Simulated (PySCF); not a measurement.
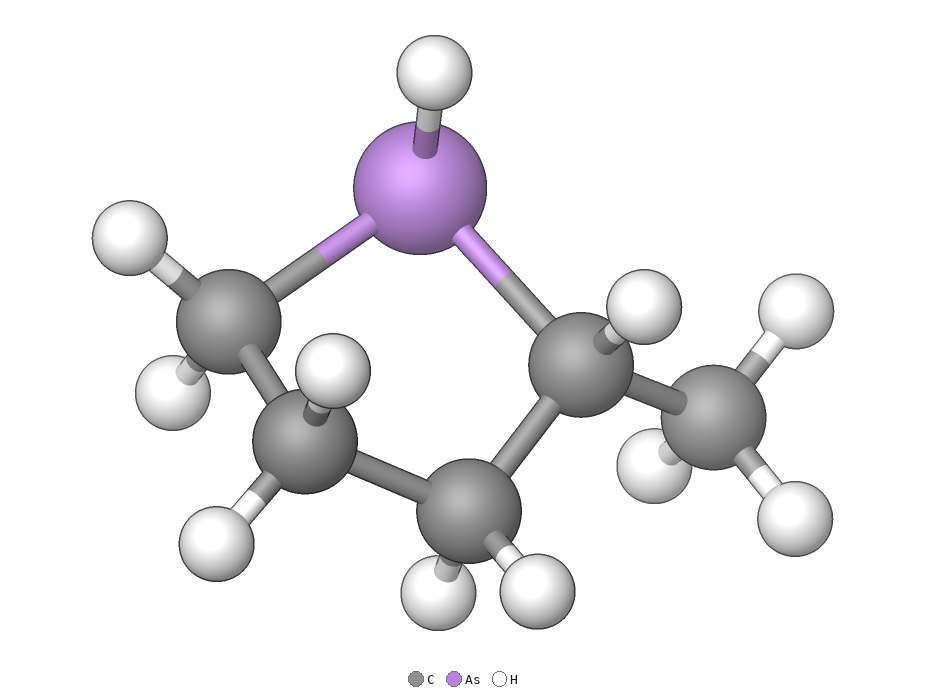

A ball-and-stick model of a molecule.

Which formula does it have?

Answer. C₅H₁₁As, 17 atoms: 5 carbon, 11 hydrogen and 1 arsenic.

How many bonds of each kind are drawn?

Answer. 10 C–H, 4 C–C, 2 C–As, 1 As–H.

Which point group does it belong to?

Answer. C1.

More results for the same structure follow; atom numbers are the same in all pictures, views and colours differ. The geometry was computed by an optimisation with PBE0-D3(BJ)/def2-SVP. No frequency run is at hand to confirm it as a minimum.

## Geometry

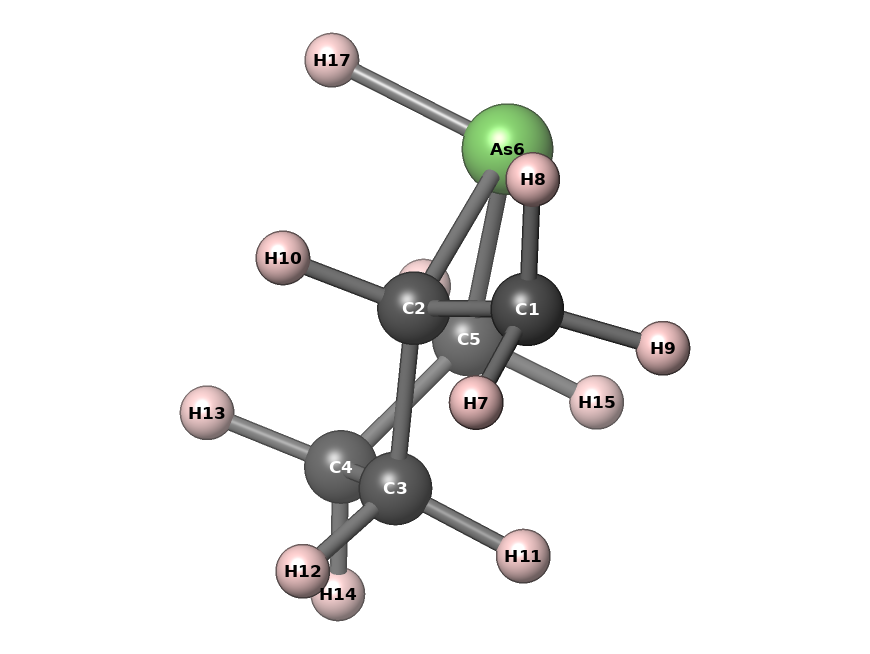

C4 lies behind C3. The molecule seen a little off the C3–C4 bond, C3 in front. Distant atoms are faded towards the background colour. No frequency run is at hand to confirm it as a minimum.

What is the torsion angle C2–C3–C4–C5? The sign is positive where the front bond must turn clockwise to cover the back bond.

Answer. 52°, synclinal (gauche). The bonds about C3–C4 are staggered.

## Dipole moment

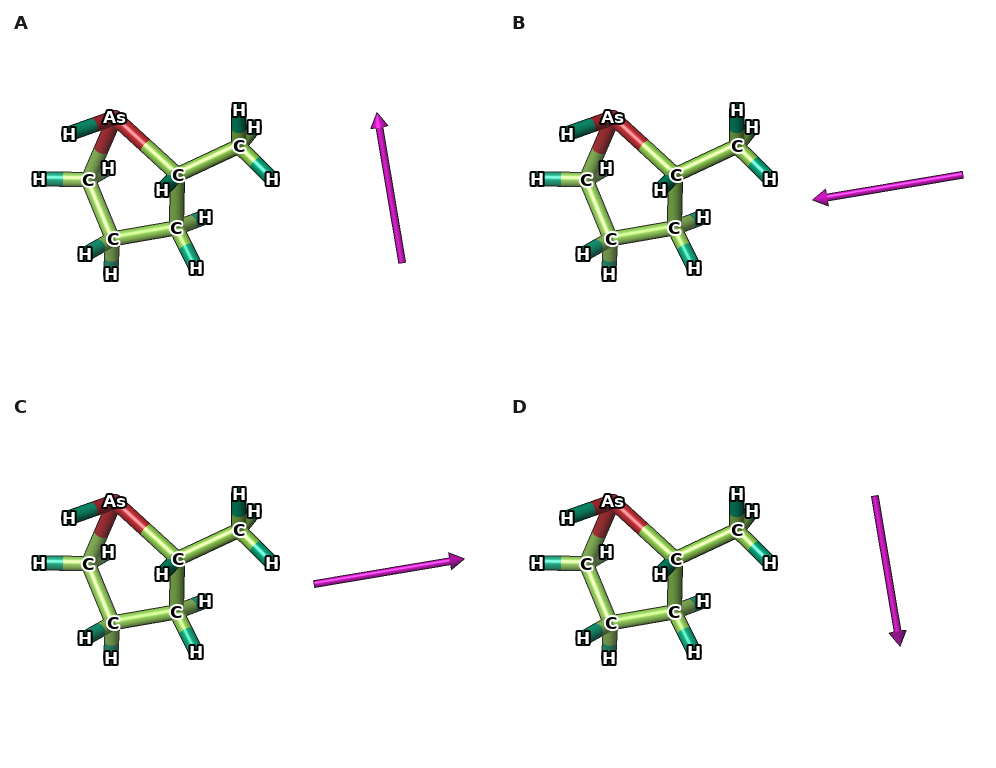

The same molecule four times, each with an arrow. No frequency run is at hand to confirm it as a minimum. Method: B3LYP/pcJ-1 (pcSseg-1 on As), gas phase (PySCF 2.14.0).

Which arrow points along the dipole moment, from the negative to the positive end?

Answer. D. The dipole moment is 1.22 D.

## Core levels

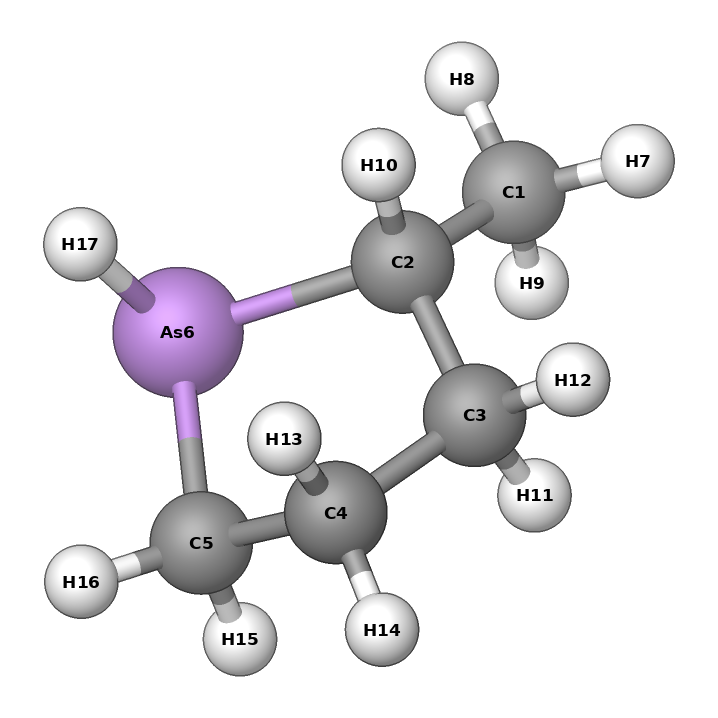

No frequency run is at hand to confirm it as a minimum. Method: delta-SCF UKS SCAN, pcX-2 on the ionised atom, pcseg-1 elsewhere, spin-free X2C (PySCF 2.14.0).

Give the core-electron binding energies (to vacuum) of C1 1s, C2 1s, C3 1s, C4 1s, C5 1s.

| atom | level | binding energy (eV) |
| --- | --- | --- |
| C1 | 1s | 290.5 |
| C2 | 1s | 290.1 |
| C3 | 1s | 290.4 |
| C4 | 1s | 290.5 |
| C5 | 1s | 290.1 |

## Ring current

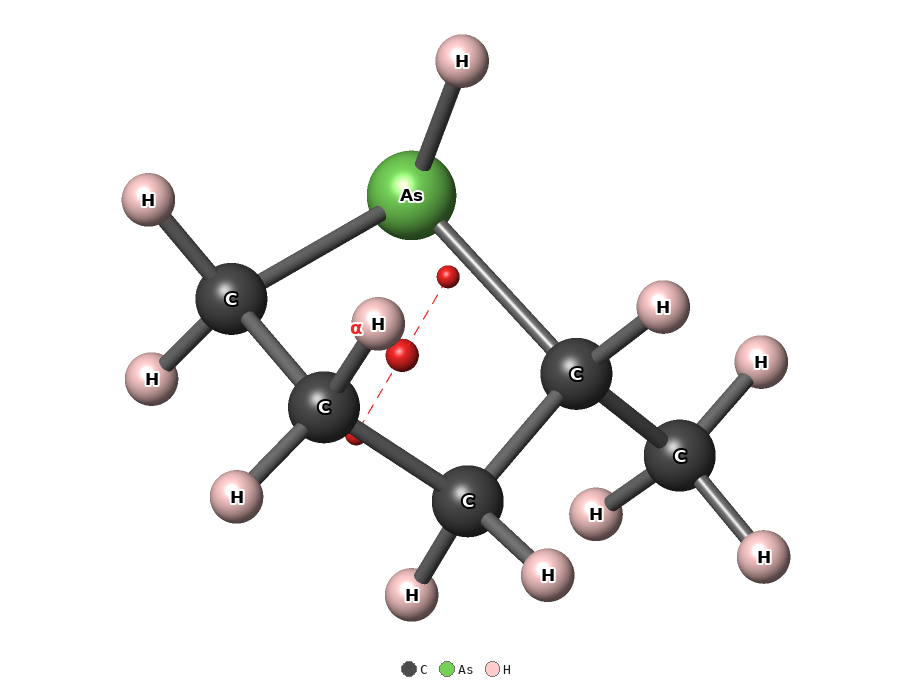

The small points mark where nucleus-independent chemical shifts (NICS) were computed: at the centre of each lettered ring and 1 Å above and below it. No frequency run is at hand to confirm it as a minimum. Properties computed with GIAO PBE0/pcSseg-1 NMR shielding, non-relativistic, gas phase (PySCF 2.14.0).

Give NICS(0), NICS(1) and the out-of-plane component NICS(1)zz for each ring (means of the two sides).

| ring | members | NICS(0) | NICS(1) | NICS(1)zz |
| --- | --- | --- | --- | --- |
| α | C4As | −6.3 | −4.3 | −2.4 |

Values in ppm.

What do the values say about the ring currents?

Answer. Ring α: weak, as in a non-aromatic ring. NICS is one index among several.

Timing: 4 timed runs behind this (inputs of 17 atoms) needed 20 to 69 s of wall time each, on one thread (processor not recorded). For example: PBE0/pcSseg-1 NMR shielding, 20 s; PBE0-D3(BJ)/def2-SVP geometry optimisation, 35 s. The times give a sense of scale, and aren't a controlled comparison.
